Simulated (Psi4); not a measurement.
Run report: AlH$_{4}$ (charge −1), excited-state calculation

The run: excited-state calculation of AlH$_{4}$, charge −1, SMILES [H][Al-]([H])([H])[H]. Method and program: TDDFT (BLYP)/def2-SVPD, RKS, ZORA (Psi4 1.11).

The geometry comes from this level: GFN2-xTB.

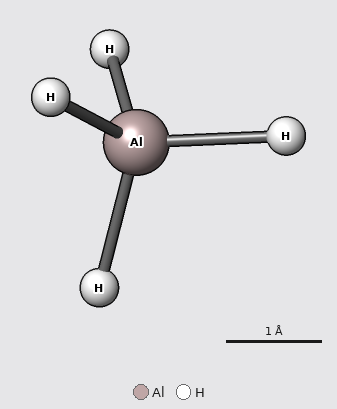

Fig. 1: The structure as given in the input (ball-and-stick view, seen at a tilt). Sticks mark near contacts. Bond lengths as drawn: Al–H 1.63 Å.

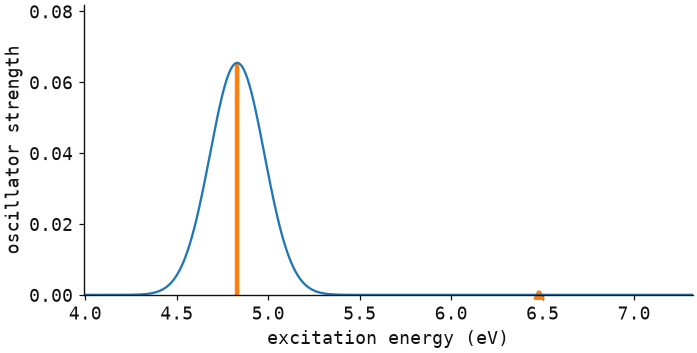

Fig. 2: Computed excitations as sticks (degenerate states added up, dark ones marked on the axis), with a Gaussian envelope of 0.35 eV full width at half maximum, scaled to the tallest. Of the 6 states the lowest lies at 4.82 eV (f = 0.065); the strongest line is at 4.84 eV, or 256 nm (f = 0.065).

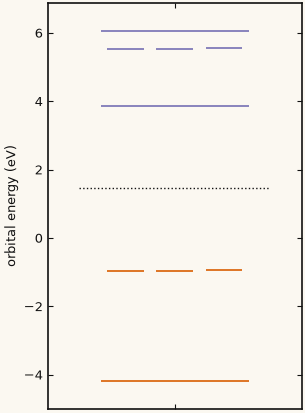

Fig. 3: Orbital energies near the frontier; the dotted line parts filled from empty levels, and levels within 0.02 eV of each other stand side by side. Highest filled −0.95 eV, lowest empty 3.85 eV, 4.80 eV apart.

These pictures come from the run below.

### The input (alh4.dat)
```python
memory 1600 MB

molecule geom {
  -1 1
  Al    -0.001450    -0.001080    -0.000010
  H      0.012860    -0.019320     1.627070
  H      1.530040     0.013000    -0.552880
  H     -0.773910     1.334120    -0.520140
  H     -0.767540    -1.326720    -0.554050
  symmetry c1
}

set {
  basis def2-SVPD
  reference rks
  save_jk true
  dft_nuclear_scheme sbecke
  relativistic zora
}

from psi4.driver.procrouting.response.scf_response import tdscf_excitations
e, wfn = energy('blyp', return_wfn=True)
states = tdscf_excitations(wfn, states=6, tda=False)
```

Command:
```bash
psi4 -n 1 alh4.dat alh4.out
```

### What the program printed
```
Psi4 1.11 release

Relativistic analytic gradients are not implemented yet, re-routing to finite differences.

   => Loading Basis Set <=

    Name: DEF2-SVPD
    Role: ORBITAL
    Keyword: BASIS

         ---------------------------------------------------------
                                   SCF
                              RKS Reference
                        1 Threads,   1525 MiB Core
         ---------------------------------------------------------

  ==> Geometry <==

    Molecular point group: c1
    Full point group: C1

    Geometry (in Angstrom), charge = -1, multiplicity = 1:

       Center              X                  Y                   Z               Mass
    ------------   -----------------  -----------------  -----------------  -----------------
         AL          -0.000235603440    -0.000175483942    -0.000001299881    26.981538530000
         H            0.014074396560    -0.018415483942     1.627078700119     1.007825032230
         H            1.531254396560     0.013904516058    -0.552871299881     1.007825032230
         H           -0.772695603440     1.335024516058    -0.520131299881     1.007825032230
         H           -0.766325603440    -1.325815483942    -0.554041299881     1.007825032230

  Running in c1 symmetry.

  Rotational constants: A =      2.37033  B =      2.36588  C =      2.36450 [cm^-1]
  Rotational constants: A =  71060.68934  B =  70927.34177  C =  70885.78334 [MHz]
  Nuclear repulsion =   18.097726282604977

  Charge       = -1
  Multiplicity = 1
  Electrons    = 18
  Nalpha       = 9
  Nbeta        = 9

  ==> Algorithm <==

  SCF Algorithm Type is DF.
  DIIS enabled.
  MOM disabled.
  Fractional occupation disabled.
  Guess Type is SAD.
  Energy threshold   = 1.00e-06
  Density threshold  = 1.00e-06
  Integral threshold = 1.00e-12

  ==> Primary Basis <==

  Basis Set: DEF2-SVPD
    Blend: DEF2-SVPD
    Number of shells: 26
    Number of basis functions: 56
    Number of Cartesian functions: 58
    Spherical Harmonics?: true
    Max angular momentum: 2

  ==> DFT Potential <==

   => LibXC <=

    Version 7.1.2

   => Composite Functional: BLYP <=

    BLYP GGA Exchange-Correlation Functional

    Deriv               =              1
    GGA                 =           TRUE
    Meta                =          FALSE

    Exchange Hybrid     =          FALSE
    MP2 Hybrid          =          FALSE

   => Exchange Functionals <=

    1.0000     XC_GGA_X_B88

   => Correlation Functionals <=

    1.0000     XC_GGA_C_LYP

   => LibXC Density Thresholds  <==

    XC_GGA_C_LYP:  1.00E-14
    XC_GGA_X_B88:  1.00E-15

   => Molecular Quadrature <=

    Radial Scheme          =       TREUTLER
    Pruning Scheme         =           NONE
    Nuclear Scheme         =         SBECKE

    Blocking Scheme        =         OCTREE
    BS radius alpha        =              1
    Pruning alpha          =              1
    Radial Points          =             75
    Spherical Points       =            302
    Total Points           =         109770
    Total Blocks           =            875
    Max Points             =            256
    Max Functions          =             56
    Weights Tolerance      =       1.00E-15

   => Loading Basis Set <=

    Name: (DEF2-SVPD AUX)
    Role: JKFIT
    Keyword: DF_BASIS_SCF

  ==> Integral Setup <==

  DFHelper Memory: AOs need 0.006 GiB; user supplied 0.944 GiB.
  SCF_SUBTYPE=INCORE selected. In-core MEM_DF algorithm will be used.
  Using in-core AOs.

  ==> MemDFJK: Density-Fitted J/K Matrices <==

    J tasked:                   Yes
    K tasked:                    No
    wK tasked:                   No
    Memory [MiB]:               967
    Algorithm:                 Core
    Schwarz Cutoff:           1E-12
    Mask sparsity (%):       0.0000
    Fitting Condition:        1E-10

   => Auxiliary Basis Set <=

  Basis Set: (DEF2-SVPD AUX)
    Blend: DEF2-UNIVERSAL-JKFIT
    Number of shells: 62
    Number of basis functions: 200
    Number of Cartesian functions: 235
    Spherical Harmonics?: true
    Max angular momentum: 4

  Cached 100.0% of DFT collocation blocks in 0.173 [GiB].

 OEINTS: Using relativistic (ZORA) kinetic integrals.

        ____  ____  ___  ___
       /_  / / __ \/ _ \/ _ |
        / /_/ /_/ / , _/ __ |
       /___/\____/_/|_/_/ |_|
      ========================

  ==> ZORA Details <==
    Total number of grid points: 1241816
    Total number of batches: 8297
    Using 1 thread(s)

  Minimum eigenvalue in the overlap matrix is 1.9839488496E-03.
  Reciprocal condition number of the overlap matrix is 3.4349256534E-04.
    Using symmetric orthogonalization.

  ==> Pre-Iterations <==

  SCF Guess: Superposition of Atomic Densities via on-the-fly atomic UHF (no occupation information).

   -------------------------
    Irrep   Nso     Nmo
   -------------------------
     A         56      56
   -------------------------
    Total      56      56
   -------------------------

  ==> Iterations <==

                           Total Energy        Delta E     RMS |[F,P]|

   @DF-RKS iter SAD:  -244.92740117189885   -2.44927e+02   0.00000e+00
   @DF-RKS iter   1:  -245.28110215830674   -3.53701e-01   5.68608e-03 ADIIS/DIIS
   @DF-RKS iter   2:  -245.31359334619702   -3.24912e-02   5.06811e-03 ADIIS/DIIS
   @DF-RKS iter   3:  -245.40397374222721   -9.03804e-02   4.58171e-04 ADIIS/DIIS
   @DF-RKS iter   4:  -245.40458539393484   -6.11652e-04   9.19248e-05 DIIS
   @DF-RKS iter   5:  -245.40460895935712   -2.35654e-05   6.72059e-06 DIIS
   @DF-RKS iter   6:  -245.40460909655241   -1.37195e-07   4.58177e-07 DIIS
  Energy and wave function converged.

  ==> Post-Iterations <==

   Electrons on quadrature grid:
      Ntotal   =   17.9999937700 ; deviation = -6.230e-06

    Orbital Energies [Eh]
    ---------------------

    Doubly Occupied:

       1A    -55.451604     2A     -3.700100     3A     -2.294934
       4A     -2.294926     5A     -2.294919     6A     -0.154276
       7A     -0.035277     8A     -0.035059     9A     -0.034859

    Virtual:

      10A      0.141511    11A      0.203541    12A      0.203653
      13A      0.203769    14A      0.222998    15A      0.223006
      16A      0.280008    17A      0.280078    18A      0.280170
      19A      0.295311    20A      0.356128    21A      0.356192
      22A      0.356225    23A      0.370006    24A      0.421384
      25A      0.421421    26A      0.428070    27A      0.428150
      28A      0.428353    29A      0.544202    30A      0.544251
      31A      0.544273    32A      0.586729    33A      0.672845
      34A      0.673217    35A      0.673680    36A      0.836662
      37A      0.836833    38A      0.837047    39A      0.861034
      40A      0.861095    41A      1.032115    42A      1.113946
      43A      1.114283    44A      1.114471    45A      1.800680
      46A      1.800781    47A      1.800825    48A      1.917308
      49A      1.917657    50A      1.918405    51A      1.982764
      52A      1.982903    53A      2.029214    54A      2.299712
      55A      2.300156    56A      2.300538

    Final Occupation by Irrep:
              A
    DOCC [     9 ]
    NA   [     9 ]
    NB   [     9 ]

  @DF-RKS Final Energy:  -245.40460909655241

   => Energetics <=

    Nuclear Repulsion Energy =             18.0977262826049774
    One-Electron Energy =                -379.9334354047690567
    Two-Electron Energy =                 136.6917239016162284
    DFT Exchange-Correlation Energy =     -20.2606238760045656
    Empirical Dispersion Energy =           0.0000000000000000
    VV10 Nonlocal Energy =                  0.0000000000000000
    Total Energy =                       -245.4046090965524058

Computation Completed

Properties will be evaluated at   0.000000,   0.000000,   0.000000 [a0]

Properties computed using the SCF density matrix

 Multipole Moments:

 ------------------------------------------------------------------------------------
     Multipole            Electronic (a.u.)      Nuclear  (a.u.)        Total (a.u.)
 ------------------------------------------------------------------------------------

 L = 1.  Multiply by 2.5417464519 to convert [e a0] to [Debye]
 Dipole X            :         -0.0110418            0.0061317           -0.0049101
 Dipole Y            :         -0.0079909            0.0045670           -0.0034238
 Dipole Z            :          0.0004059            0.0000338            0.0004397
 Magnitude           :                                                    0.0060021

 ------------------------------------------------------------------------------------

	total time  =          7 seconds =       0.12 minutes

******************************************************************************************
**********                               WARNING                                **********
**********       The names of excited state variables changed between 1.5       **********
**********     and 1.6. For a quick solution, remove the symmetry specifier     **********
**********   from the variable name. For full details, see 'Notes on Psivars'   **********
**********                        in the documentation.                         **********
******************************************************************************************

         ---------------------------------------------------------
                         TDSCF excitation energies
         ---------------------------------------------------------

  ==> Options <==

     Residual threshold  : 1.0000e-04
     Initial guess       : denominators
     Reference           : RHF
     Solver type         : RPA (Hamiltonian)

  ==> Requested Excitations <==

      6 singlet states with A symmetry

  ==> Seeking the lowest 6 singlet states with A symmetry

                        Generalized Hamiltonian Solver

  ==> Options <==

    Max number of iterations        = 60
    Eigenvector tolerance           = 1.0000e-04
    Max number of expansion vectors = 1200

  => Iterations <=
                              Max[D[value]]     Max[|R|]   # vectors
  HamiltonianSolver iter   1:   2.38787e-01  3.26142e-02     24
  HamiltonianSolver iter   2:   5.44339e-04  1.53223e-02     30
  HamiltonianSolver iter   3:   3.06311e-05  5.18237e-03     42
  HamiltonianSolver iter   4:   6.38040e-06  9.05043e-04     54
  HamiltonianSolver iter   5:   2.16499e-07  1.98377e-04     66
  HamiltonianSolver iter   6:   9.59956e-09  6.45988e-05     78      Converged

******************************************************************************************
**********                               WARNING                                **********
**********  Length-gauge rotatory strengths are **NOT** gauge-origin invariant  **********
******************************************************************************************

                                    Excitation Energy         Total Energy        Oscillator Strength             Rotatory Strength
     #   Sym: GS->ES (Trans)        au              eV              au          au (length)    au (velocity)    au (length)    au (velocity)
    ---- -------------------- --------------- --------------- --------------- --------------- --------------- --------------- ---------------
     1        A->A (1 A)       0.17730         4.82462        -245.22731       0.0655          0.1132          0.0000          0.0000
     2        A->A (1 A)       0.17750         4.83011        -245.22711       0.0655          0.1130         -0.0000         -0.0000
     3        A->A (1 A)       0.17772         4.83610        -245.22689       0.0655          0.1129          0.0000          0.0000
     4        A->A (1 A)       0.23803         6.47726        -245.16657       0.0000          0.0000          0.0001          0.0001
     5        A->A (1 A)       0.23821         6.48192        -245.16640       0.0000          0.0000         -0.0002         -0.0002
     6        A->A (1 A)       0.23836         6.48623        -245.16624       0.0000          0.0000          0.0000          0.0000

Contributing excitations and de-excitations
Only contributions with abs(coeff) > 1.00e-01 will be printed:

Excited State    1 (1 A):   0.17730 au   256.98 nm f = 0.0655
  Sums of squares: Xssq =  1.000200e+00; Yssq =  2.001697e-04; Xssq - Yssq =  1.000000e+00
      9a  ->  10a     0.999358 (99.872%)

Excited State    2 (1 A):   0.17750 au   256.69 nm f = 0.0655
  Sums of squares: Xssq =  1.000200e+00; Yssq =  2.001523e-04; Xssq - Yssq =  1.000000e+00
      8a  ->  10a    -0.999356 (99.871%)

Excited State    3 (1 A):   0.17772 au   256.37 nm f = 0.0655
  Sums of squares: Xssq =  1.000200e+00; Yssq =  2.003524e-04; Xssq - Yssq =  1.000000e+00
      7a  ->  10a     0.999354 (99.871%)

Excited State    4 (1 A):   0.23803 au   191.41 nm f = 0.0000
  Sums of squares: Xssq =  1.000102e+00; Yssq =  1.017653e-04; Xssq - Yssq =  1.000000e+00
      8a  ->  11a    -0.699767 (48.967%)
      9a  ->  12a    -0.712107 (50.710%)

Excited State    5 (1 A):   0.23821 au   191.28 nm f = 0.0000
  Sums of squares: Xssq =  1.000103e+00; Yssq =  1.025955e-04; Xssq - Yssq =  1.000000e+00
      7a  ->  11a     0.690897 (47.734%)
      9a  ->  13a    -0.721472 (52.052%)

Excited State    6 (1 A):   0.23836 au   191.15 nm f = 0.0000
  Sums of squares: Xssq =  1.000103e+00; Yssq =  1.028146e-04; Xssq - Yssq =  1.000000e+00
      7a  ->  12a     0.697461 (48.645%)
      8a  ->  13a     0.713922 (50.968%)

******************************************************************************************
**********                               WARNING                                **********
**********       The names of excited state variables changed between 1.5       **********
**********     and 1.6. For a quick solution, remove the symmetry specifier     **********
**********   from the variable name. For full details, see 'Notes on Psivars'   **********
**********                        in the documentation.                         **********
******************************************************************************************

    Psi4 run time: 0:00:14.72
```

### Key numbers

- outcome: converged
- total energy: −245.404609 hartree
- basis functions: 56
- HOMO: −0.95 eV
- LUMO: 3.85 eV
- lowest excitation: 4.82 eV
- hardware: 1 thread of Intel Xeon (Granite Rapids), 192 GiB of memory available, shared host
- wall time: 16 s
- peak memory: 0.53 GiB

### Notes

Settings noted for this run: dft_nuclear_scheme set to sbecke.
